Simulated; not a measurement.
C2H5F3Ga: molecular dynamics (part 1 of 5)

The run: molecular dynamics of C2H5F3Ga, multiplicity 2. Method and program: UKS PBE/def2-SVP.

It belongs to a series of runs on one base structure; here: dynamics from the highest image of the converged band.

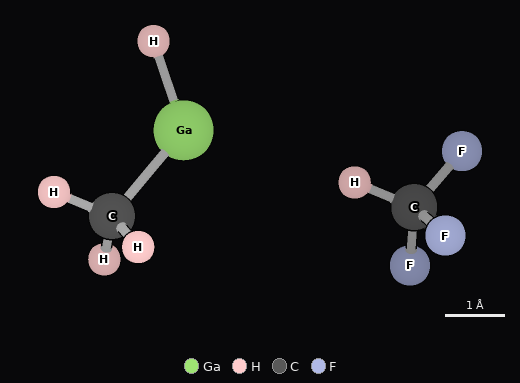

The structure as given in the input (ball-and-stick view, seen at a tilt). Sticks mark near contacts. Bond lengths as drawn: C–F 1.35 Å, C–Ga 2.01 Å, C–H 1.11 to 1.12 Å and Ga–H 1.62 Å.

## Input file
```yaml
crystal:
  periodic: [false, false, false]
  atoms:
    - { symbol: Ga, position_ang: [0.036502, -0.004595, -0.563825] }
    - { symbol: H, position_ang: [0.159689, -0.004434, 2.547688] }
    - { symbol: H, position_ang: [1.354521, -0.027372, -1.499841] }
    - { symbol: C, position_ang: [-1.812662, 0.022527, -1.340764] }
    - { symbol: H, position_ang: [-2.337559, -0.917396, -1.071902] }
    - { symbol: H, position_ang: [-2.394333, 0.863708, -0.912365] }
    - { symbol: H, position_ang: [-1.774546, 0.119907, -2.444696] }
    - { symbol: C, position_ang: [0.096793, -0.011199, 3.663549] }
    - { symbol: F, position_ang: [-0.630181, -1.06297, 4.084651] }
    - { symbol: F, position_ang: [1.326857, -0.096641, 4.202339] }
    - { symbol: F, position_ang: [-0.486781, 1.118365, 4.106464] }
magnetization:
  spin_polarized: true
  initial_magnetization: 1
basis:
  gaussian: { orbitals: def2-SVP }
hamiltonian:
  xc: pbe
md:
  timestep: 0.5
  n_steps: 200
  ensemble: nve
  temperature: 300.0
  initial_velocities: maxwell_boltzmann
  seed: 11386
```

Hardware: 4 threads of Arm Neoverse V1, 24 GiB of memory available, shared host.

Launched with:
```bash
dft run input.yaml --threads 4 --pin off --max-ram 5120MiB --backend cpu --events-out ev --progress --plain --runs-dir out
```

## Log
```
Engine: dft, aarch64-unknown-linux-gnu
Functional definition: PBE
  parameter kappa = 0.804
  parameter beta = 0.06672455060314922
  exchange = pbe_x(kappa = kappa, mu = beta*pi^2/3)
  correlation = pbe_c(beta = beta)
1405 factors; their error is unknown
mean field evaluation 1: about -62639.5544 eV, gradient 4.9e1 eV
mean field evaluation 2: about -62611.2995 eV, gradient 8.1e1 eV
mean field evaluation 4: about -62649.5497 eV, gradient 5.3e0 eV
mean field evaluation 8: about -62649.7559 eV, gradient 1.6e-1 eV
mean field evaluation 16: about -62649.6804 eV, gradient 3.6e-4 eV
mean field -62649.68043761 eV, -2302.3332906035 hartree, gradient 1.4e-5 eV, S^2 0.751141; 0 other end points of the search recorded, 0 dependent functions left out
the calculation of the forces begins
reference -62649.68047696 eV, -2302.3332920497 hartree; 38, 37 occupied and 89, 90 virtual orbitals, 1405 factors
md step     0: t =     0.00 fs  T =   300.0 K  F+E_penalty+E_count = -62649.68043761 eV  E_kin = 0.349002 eV  conserved = -62649.33143561 eV  (34 SCF iters)
these checks for a lower state are left out or cut short: starts, cluster_reference, orbital_swaps, neighbouring_geometries, increment
1405 factors; their error is unknown
mean field -62649.67530180 eV, -2302.3331018660 hartree, gradient 1.3e-5 eV, S^2 0.751137; 0 other end points of the search recorded, 0 dependent functions left out
the calculation of the forces begins
reference -62649.67534116 eV, -2302.3331033126 hartree; 38, 37 occupied and 89, 90 virtual orbitals, 1405 factors
md step     1: t =     0.50 fs  T =   295.6 K  F+E_penalty+E_count = -62649.67530180 eV  E_kin = 0.343928 eV  conserved = -62649.33137365 eV  (32 SCF iters)
[... from here on the SCF iterations and repeated set-up lines of each step are left out, up to the last step ...]
md step     2: t =     1.00 fs  T =   283.3 K  F+E_penalty+E_count = -62649.66083485 eV  E_kin = 0.329609 eV  conserved = -62649.33122620 eV  (31 SCF iters)
md step     3: t =     1.50 fs  T =   265.0 K  F+E_penalty+E_count = -62649.63931113 eV  E_kin = 0.308275 eV  conserved = -62649.33103565 eV  (32 SCF iters)
md step     4: t =     2.00 fs  T =   243.1 K  F+E_penalty+E_count = -62649.61368464 eV  E_kin = 0.282830 eV  conserved = -62649.33085503 eV  (32 SCF iters)
md step     5: t =     2.50 fs  T =   220.1 K  F+E_penalty+E_count = -62649.58679008 eV  E_kin = 0.256065 eV  conserved = -62649.33072506 eV  (32 SCF iters)
md step     6: t =     3.00 fs  T =   197.7 K  F+E_penalty+E_count = -62649.56069588 eV  E_kin = 0.230032 eV  conserved = -62649.33066435 eV  (32 SCF iters)
md step     7: t =     3.50 fs  T =   176.9 K  F+E_penalty+E_count = -62649.53640474 eV  E_kin = 0.205740 eV  conserved = -62649.33066480 eV  (32 SCF iters)
md step     8: t =     4.00 fs  T =   157.5 K  F+E_penalty+E_count = -62649.51396660 eV  E_kin = 0.183268 eV  conserved = -62649.33069876 eV  (32 SCF iters)
md step     9: t =     4.50 fs  T =   139.4 K  F+E_penalty+E_count = -62649.49290098 eV  E_kin = 0.162169 eV  conserved = -62649.33073196 eV  (32 SCF iters)
md step    10: t =     5.00 fs  T =   122.1 K  F+E_penalty+E_count = -62649.47273503 eV  E_kin = 0.142001 eV  conserved = -62649.33073384 eV  (33 SCF iters)
md step    11: t =     5.50 fs  T =   105.6 K  F+E_penalty+E_count = -62649.45347757 eV  E_kin = 0.122791 eV  conserved = -62649.33068639 eV  (33 SCF iters)
md step    12: t =     6.00 fs  T =    90.5 K  F+E_penalty+E_count = -62649.43590042 eV  E_kin = 0.105310 eV  conserved = -62649.33059021 eV  (33 SCF iters)
md step    13: t =     6.50 fs  T =    78.3 K  F+E_penalty+E_count = -62649.42154770 eV  E_kin = 0.091085 eV  conserved = -62649.33046294 eV  (33 SCF iters)
md step    14: t =     7.00 fs  T =    70.6 K  F+E_penalty+E_count = -62649.41244841 eV  E_kin = 0.082110 eV  conserved = -62649.33033811 eV  (27 SCF iters)
md step    15: t =     7.50 fs  T =    69.0 K  F+E_penalty+E_count = -62649.41055889 eV  E_kin = 0.080297 eV  conserved = -62649.33026186 eV  (27 SCF iters)
md step    16: t =     8.00 fs  T =    74.6 K  F+E_penalty+E_count = -62649.41705441 eV  E_kin = 0.086781 eV  conserved = -62649.33027328 eV  (27 SCF iters)
md step    17: t =     8.50 fs  T =    87.1 K  F+E_penalty+E_count = -62649.43173171 eV  E_kin = 0.101345 eV  conserved = -62649.33038711 eV  (28 SCF iters)
md step    18: t =     9.00 fs  T =   105.1 K  F+E_penalty+E_count = -62649.45279296 eV  E_kin = 0.122210 eV  conserved = -62649.33058248 eV  (33 SCF iters)
md step    19: t =     9.50 fs  T =   125.8 K  F+E_penalty+E_count = -62649.47716788 eV  E_kin = 0.146357 eV  conserved = -62649.33081137 eV  (33 SCF iters)
md step    20: t =    10.00 fs  T =   146.4 K  F+E_penalty+E_count = -62649.50127639 eV  E_kin = 0.170264 eV  conserved = -62649.33101198 eV  (33 SCF iters)
md step    21: t =    10.50 fs  T =   164.0 K  F+E_penalty+E_count = -62649.52196345 eV  E_kin = 0.190826 eV  conserved = -62649.33113700 eV  (35 SCF iters)
md step    22: t =    11.00 fs  T =   177.1 K  F+E_penalty+E_count = -62649.53724203 eV  E_kin = 0.206076 eV  conserved = -62649.33116612 eV  (32 SCF iters)
md step    23: t =    11.50 fs  T =   185.2 K  F+E_penalty+E_count = -62649.54661323 eV  E_kin = 0.215502 eV  conserved = -62649.33111133 eV  (32 SCF iters)
md step    24: t =    12.00 fs  T =   189.0 K  F+E_penalty+E_count = -62649.55088956 eV  E_kin = 0.219880 eV  conserved = -62649.33100911 eV  (32 SCF iters)
md step    25: t =    12.50 fs  T =   189.7 K  F+E_penalty+E_count = -62649.55163142 eV  E_kin = 0.220725 eV  conserved = -62649.33090600 eV  (32 SCF iters)
md step    26: t =    13.00 fs  T =   188.8 K  F+E_penalty+E_count = -62649.55042726 eV  E_kin = 0.219587 eV  conserved = -62649.33084045 eV  (32 SCF iters)
md step    27: t =    13.50 fs  T =   186.9 K  F+E_penalty+E_count = -62649.54829349 eV  E_kin = 0.217463 eV  conserved = -62649.33083041 eV  (32 SCF iters)
md step    28: t =    14.00 fs  T =   184.4 K  F+E_penalty+E_count = -62649.54539779 eV  E_kin = 0.214530 eV  conserved = -62649.33086755 eV  (32 SCF iters)
md step    29: t =    14.50 fs  T =   180.7 K  F+E_penalty+E_count = -62649.54117035 eV  E_kin = 0.210244 eV  conserved = -62649.33092629 eV  (32 SCF iters)
md step    30: t =    15.00 fs  T =   175.1 K  F+E_penalty+E_count = -62649.53469362 eV  E_kin = 0.203718 eV  conserved = -62649.33097570 eV  (32 SCF iters)
md step    31: t =    15.50 fs  T =   166.9 K  F+E_penalty+E_count = -62649.52518914 eV  E_kin = 0.194200 eV  conserved = -62649.33098960 eV  (32 SCF iters)
md step    32: t =    16.00 fs  T =   156.0 K  F+E_penalty+E_count = -62649.51243749 eV  E_kin = 0.181485 eV  conserved = -62649.33095209 eV  (32 SCF iters)
md step    33: t =    16.50 fs  T =   142.8 K  F+E_penalty+E_count = -62649.49703853 eV  E_kin = 0.166179 eV  conserved = -62649.33085919 eV  (32 SCF iters)
md step    34: t =    17.00 fs  T =   128.7 K  F+E_penalty+E_count = -62649.48047763 eV  E_kin = 0.149758 eV  conserved = -62649.33071946 eV  (32 SCF iters)
md step    35: t =    17.50 fs  T =   115.6 K  F+E_penalty+E_count = -62649.46497998 eV  E_kin = 0.134425 eV  conserved = -62649.33055464 eV  (32 SCF iters)
md step    36: t =    18.00 fs  T =   105.5 K  F+E_penalty+E_count = -62649.45314357 eV  E_kin = 0.122741 eV  conserved = -62649.33040230 eV  (31 SCF iters)
md step    37: t =    18.50 fs  T =   100.6 K  F+E_penalty+E_count = -62649.44736266 eV  E_kin = 0.117059 eV  conserved = -62649.33030328 eV  (32 SCF iters)
md step    38: t =    19.00 fs  T =   102.2 K  F+E_penalty+E_count = -62649.44917768 eV  E_kin = 0.118886 eV  conserved = -62649.33029165 eV  (32 SCF iters)
md step    39: t =    19.50 fs  T =   110.4 K  F+E_penalty+E_count = -62649.45875326 eV  E_kin = 0.128375 eV  conserved = -62649.33037830 eV  (32 SCF iters)
md step    40: t =    20.00 fs  T =   123.9 K  F+E_penalty+E_count = -62649.47472086 eV  E_kin = 0.144178 eV  conserved = -62649.33054306 eV  (32 SCF iters)
md step    41: t =    20.50 fs  T =   140.8 K  F+E_penalty+E_count = -62649.49449934 eV  E_kin = 0.163759 eV  conserved = -62649.33074062 eV  (32 SCF iters)
md step    42: t =    21.00 fs  T =   158.2 K  F+E_penalty+E_count = -62649.51500447 eV  E_kin = 0.184088 eV  conserved = -62649.33091620 eV  (32 SCF iters)
md step    43: t =    21.50 fs  T =   174.0 K  F+E_penalty+E_count = -62649.53349773 eV  E_kin = 0.202472 eV  conserved = -62649.33102563 eV  (35 SCF iters)
md step    44: t =    22.00 fs  T =   186.7 K  F+E_penalty+E_count = -62649.54827359 eV  E_kin = 0.217224 eV  conserved = -62649.33104924 eV  (32 SCF iters)
md step    45: t =    22.50 fs  T =   196.0 K  F+E_penalty+E_count = -62649.55896506 eV  E_kin = 0.227968 eV  conserved = -62649.33099720 eV  (32 SCF iters)
md step    46: t =    23.00 fs  T =   202.4 K  F+E_penalty+E_count = -62649.56638638 eV  E_kin = 0.235481 eV  conserved = -62649.33090581 eV  (32 SCF iters)
md step    47: t =    23.50 fs  T =   207.3 K  F+E_penalty+E_count = -62649.57198098 eV  E_kin = 0.241161 eV  conserved = -62649.33081988 eV  (32 SCF iters)
md step    48: t =    24.00 fs  T =   211.7 K  F+E_penalty+E_count = -62649.57710178 eV  E_kin = 0.246321 eV  conserved = -62649.33078067 eV  (31 SCF iters)
md step    49: t =    24.50 fs  T =   216.3 K  F+E_penalty+E_count = -62649.58238380 eV  E_kin = 0.251578 eV  conserved = -62649.33080558 eV  (32 SCF iters)
md step    50: t =    25.00 fs  T =   220.6 K  F+E_penalty+E_count = -62649.58746496 eV  E_kin = 0.256579 eV  conserved = -62649.33088547 eV  (32 SCF iters)
md step    51: t =    25.50 fs  T =   223.6 K  F+E_penalty+E_count = -62649.59112418 eV  E_kin = 0.260134 eV  conserved = -62649.33099007 eV  (32 SCF iters)
md step    52: t =    26.00 fs  T =   224.1 K  F+E_penalty+E_count = -62649.59173957 eV  E_kin = 0.260656 eV  conserved = -62649.33108344 eV  (32 SCF iters)
md step    53: t =    26.50 fs  T =   220.7 K  F+E_penalty+E_count = -62649.58785288 eV  E_kin = 0.256718 eV  conserved = -62649.33113524 eV  (32 SCF iters)
md step    54: t =    27.00 fs  T =   212.8 K  F+E_penalty+E_count = -62649.57865363 eV  E_kin = 0.247527 eV  conserved = -62649.33112712 eV  (32 SCF iters)
md step    55: t =    27.50 fs  T =   200.5 K  F+E_penalty+E_count = -62649.56428010 eV  E_kin = 0.233226 eV  conserved = -62649.33105391 eV  (32 SCF iters)
md step    56: t =    28.00 fs  T =   184.8 K  F+E_penalty+E_count = -62649.54590893 eV  E_kin = 0.214985 eV  conserved = -62649.33092349 eV  (32 SCF iters)
md step    57: t =    28.50 fs  T =   167.5 K  F+E_penalty+E_count = -62649.52562706 eV  E_kin = 0.194869 eV  conserved = -62649.33075787 eV  (32 SCF iters)
md step    58: t =    29.00 fs  T =   150.8 K  F+E_penalty+E_count = -62649.50607220 eV  E_kin = 0.175480 eV  conserved = -62649.33059264 eV  (32 SCF iters)
md step    59: t =    29.50 fs  T =   137.0 K  F+E_penalty+E_count = -62649.48985875 eV  E_kin = 0.159387 eV  conserved = -62649.33047165 eV  (32 SCF iters)
md step    60: t =    30.00 fs  T =   127.6 K  F+E_penalty+E_count = -62649.47889317 eV  E_kin = 0.148461 eV  conserved = -62649.33043230 eV  (31 SCF iters)
md step    61: t =    30.50 fs  T =   123.2 K  F+E_penalty+E_count = -62649.47380314 eV  E_kin = 0.143315 eV  conserved = -62649.33048792 eV  (32 SCF iters)
md step    62: t =    31.00 fs  T =   123.0 K  F+E_penalty+E_count = -62649.47374267 eV  E_kin = 0.143125 eV  conserved = -62649.33061768 eV  (32 SCF iters)
md step    63: t =    31.50 fs  T =   125.5 K  F+E_penalty+E_count = -62649.47672207 eV  E_kin = 0.145950 eV  conserved = -62649.33077163 eV  (32 SCF iters)
md step    64: t =    32.00 fs  T =   128.5 K  F+E_penalty+E_count = -62649.48038080 eV  E_kin = 0.149490 eV  conserved = -62649.33089051 eV  (32 SCF iters)
md step    65: t =    32.50 fs  T =   130.6 K  F+E_penalty+E_count = -62649.48289893 eV  E_kin = 0.151968 eV  conserved = -62649.33093100 eV  (35 SCF iters)
md step    66: t =    33.00 fs  T =   131.3 K  F+E_penalty+E_count = -62649.48366162 eV  E_kin = 0.152777 eV  conserved = -62649.33088463 eV  (32 SCF iters)
md step    67: t =    33.50 fs  T =   131.2 K  F+E_penalty+E_count = -62649.48338872 eV  E_kin = 0.152607 eV  conserved = -62649.33078154 eV  (32 SCF iters)
md step    68: t =    34.00 fs  T =   131.5 K  F+E_penalty+E_count = -62649.48367318 eV  E_kin = 0.152997 eV  conserved = -62649.33067652 eV  (32 SCF iters)
md step    69: t =    34.50 fs  T =   133.7 K  F+E_penalty+E_count = -62649.48614074 eV  E_kin = 0.155519 eV  conserved = -62649.33062221 eV  (32 SCF iters)
md step    70: t =    35.00 fs  T =   138.4 K  F+E_penalty+E_count = -62649.49163273 eV  E_kin = 0.160985 eV  conserved = -62649.33064748 eV  (34 SCF iters)
md step    71: t =    35.50 fs  T =   145.3 K  F+E_penalty+E_count = -62649.49978170 eV  E_kin = 0.169041 eV  conserved = -62649.33074090 eV  (32 SCF iters)
md step    72: t =    36.00 fs  T =   153.3 K  F+E_penalty+E_count = -62649.50916070 eV  E_kin = 0.178296 eV  conserved = -62649.33086446 eV  (32 SCF iters)
md step    73: t =    36.50 fs  T =   160.6 K  F+E_penalty+E_count = -62649.51785191 eV  E_kin = 0.186878 eV  conserved = -62649.33097418 eV  (32 SCF iters)
md step    74: t =    37.00 fs  T =   166.0 K  F+E_penalty+E_count = -62649.52412133 eV  E_kin = 0.193082 eV  conserved = -62649.33103906 eV  (32 SCF iters)
md step    75: t =    37.50 fs  T =   168.4 K  F+E_penalty+E_count = -62649.52691061 eV  E_kin = 0.195862 eV  conserved = -62649.33104836 eV  (32 SCF iters)
md step    76: t =    38.00 fs  T =   167.6 K  F+E_penalty+E_count = -62649.52602613 eV  E_kin = 0.195019 eV  conserved = -62649.33100734 eV  (32 SCF iters)
md step    77: t =    38.50 fs  T =   164.3 K  F+E_penalty+E_count = -62649.52207052 eV  E_kin = 0.191140 eV  conserved = -62649.33093042 eV  (32 SCF iters)
md step    78: t =    39.00 fs  T =   159.4 K  F+E_penalty+E_count = -62649.51622568 eV  E_kin = 0.185391 eV  conserved = -62649.33083487 eV  (32 SCF iters)
md step    79: t =    39.50 fs  T =   154.1 K  F+E_penalty+E_count = -62649.50997831 eV  E_kin = 0.179241 eV  conserved = -62649.33073710 eV  (32 SCF iters)
md step    80: t =    40.00 fs  T =   149.7 K  F+E_penalty+E_count = -62649.50483488 eV  E_kin = 0.174177 eV  conserved = -62649.33065763 eV  (32 SCF iters)
md step    81: t =    40.50 fs  T =   147.3 K  F+E_penalty+E_count = -62649.50201711 eV  E_kin = 0.171404 eV  conserved = -62649.33061306 eV  (34 SCF iters)
md step    82: t =    41.00 fs  T =   147.5 K  F+E_penalty+E_count = -62649.50218971 eV  E_kin = 0.171573 eV  conserved = -62649.33061681 eV  (33 SCF iters)
md step    83: t =    41.50 fs  T =   150.1 K  F+E_penalty+E_count = -62649.50527283 eV  E_kin = 0.174605 eV  conserved = -62649.33066824 eV  (32 SCF iters)
md step    84: t =    42.00 fs  T =   154.5 K  F+E_penalty+E_count = -62649.51045532 eV  E_kin = 0.179706 eV  conserved = -62649.33074911 eV  (32 SCF iters)
md step    85: t =    42.50 fs  T =   159.6 K  F+E_penalty+E_count = -62649.51646915 eV  E_kin = 0.185640 eV  conserved = -62649.33082895 eV  (32 SCF iters)
md step    86: t =    43.00 fs  T =   164.4 K  F+E_penalty+E_count = -62649.52207348 eV  E_kin = 0.191201 eV  conserved = -62649.33087285 eV  (33 SCF iters)
md step    87: t =    43.50 fs  T =   168.2 K  F+E_penalty+E_count = -62649.52658579 eV  E_kin = 0.195727 eV  conserved = -62649.33085878 eV  (33 SCF iters)
md step    88: t =    44.00 fs  T =   171.4 K  F+E_penalty+E_count = -62649.53020937 eV  E_kin = 0.199418 eV  conserved = -62649.33079088 eV  (32 SCF iters)
md step    89: t =    44.50 fs  T =   174.7 K  F+E_penalty+E_count = -62649.53396059 eV  E_kin = 0.203259 eV  conserved = -62649.33070161 eV  (32 SCF iters)
md step    90: t =    45.00 fs  T =   179.3 K  F+E_penalty+E_count = -62649.53917049 eV  E_kin = 0.208532 eV  conserved = -62649.33063874 eV  (33 SCF iters)
md step    91: t =    45.50 fs  T =   185.8 K  F+E_penalty+E_count = -62649.54676185 eV  E_kin = 0.216120 eV  conserved = -62649.33064192 eV  (32 SCF iters)
md step    92: t =    46.00 fs  T =   194.2 K  F+E_penalty+E_count = -62649.55665235 eV  E_kin = 0.225930 eV  conserved = -62649.33072235 eV  (32 SCF iters)
md step    93: t =    46.50 fs  T =   203.5 K  F+E_penalty+E_count = -62649.56758787 eV  E_kin = 0.236731 eV  conserved = -62649.33085730 eV  (32 SCF iters)
md step    94: t =    47.00 fs  T =   211.9 K  F+E_penalty+E_count = -62649.57748218 eV  E_kin = 0.246478 eV  conserved = -62649.33100392 eV  (33 SCF iters)
md step    95: t =    47.50 fs  T =   217.4 K  F+E_penalty+E_count = -62649.58407015 eV  E_kin = 0.252951 eV  conserved = -62649.33111944 eV  (33 SCF iters)
md step    96: t =    48.00 fs  T =   218.7 K  F+E_penalty+E_count = -62649.58556483 eV  E_kin = 0.254387 eV  conserved = -62649.33117743 eV  (32 SCF iters)
md step    97: t =    48.50 fs  T =   214.8 K  F+E_penalty+E_count = -62649.58107584 eV  E_kin = 0.249904 eV  conserved = -62649.33117159 eV  (32 SCF iters)
md step    98: t =    49.00 fs  T =   206.0 K  F+E_penalty+E_count = -62649.57072065 eV  E_kin = 0.239610 eV  conserved = -62649.33111056 eV  (32 SCF iters)
md step    99: t =    49.50 fs  T =   193.0 K  F+E_penalty+E_count = -62649.55549904 eV  E_kin = 0.224489 eV  conserved = -62649.33101040 eV  (32 SCF iters)
md step   100: t =    50.00 fs  T =   177.2 K  F+E_penalty+E_count = -62649.53704396 eV  E_kin = 0.206155 eV  conserved = -62649.33088889 eV  (32 SCF iters)
md step   101: t =    50.50 fs  T =   160.4 K  F+E_penalty+E_count = -62649.51732903 eV  E_kin = 0.186565 eV  conserved = -62649.33076450 eV  (32 SCF iters)
md step   102: t =    51.00 fs  T =   144.2 K  F+E_penalty+E_count = -62649.49835571 eV  E_kin = 0.167697 eV  conserved = -62649.33065821 eV  (32 SCF iters)
md step   103: t =    51.50 fs  T =   130.0 K  F+E_penalty+E_count = -62649.48181426 eV  E_kin = 0.151223 eV  conserved = -62649.33059120 eV  (33 SCF iters)
md step   104: t =    52.00 fs  T =   118.8 K  F+E_penalty+E_count = -62649.46874932 eV  E_kin = 0.138169 eV  conserved = -62649.33057994 eV  (33 SCF iters)
md step   105: t =    52.50 fs  T =   110.6 K  F+E_penalty+E_count = -62649.45931673 eV  E_kin = 0.128690 eV  conserved = -62649.33062688 eV  (33 SCF iters)
md step   106: t =    53.00 fs  T =   104.9 K  F+E_penalty+E_count = -62649.45276729 eV  E_kin = 0.122054 eV  conserved = -62649.33071327 eV  (33 SCF iters)
md step   107: t =    53.50 fs  T =   100.5 K  F+E_penalty+E_count = -62649.44775900 eV  E_kin = 0.116959 eV  conserved = -62649.33079995 eV  (33 SCF iters)
md step   108: t =    54.00 fs  T =    96.4 K  F+E_penalty+E_count = -62649.44297494 eV  E_kin = 0.112135 eV  conserved = -62649.33083958 eV  (36 SCF iters)
md step   109: t =    54.50 fs  T =    92.0 K  F+E_penalty+E_count = -62649.43785188 eV  E_kin = 0.107054 eV  conserved = -62649.33079763 eV  (33 SCF iters)
md step   110: t =    55.00 fs  T =    88.0 K  F+E_penalty+E_count = -62649.43309709 eV  E_kin = 0.102424 eV  conserved = -62649.33067320 eV  (33 SCF iters)
```

Time and hardware: the PBE/def2-SVP dynamics run behind this (11 atoms in its input) took 7.4 min of wall time on 4 threads of Arm Neoverse V1. The machine was shared, and the program was a development build.
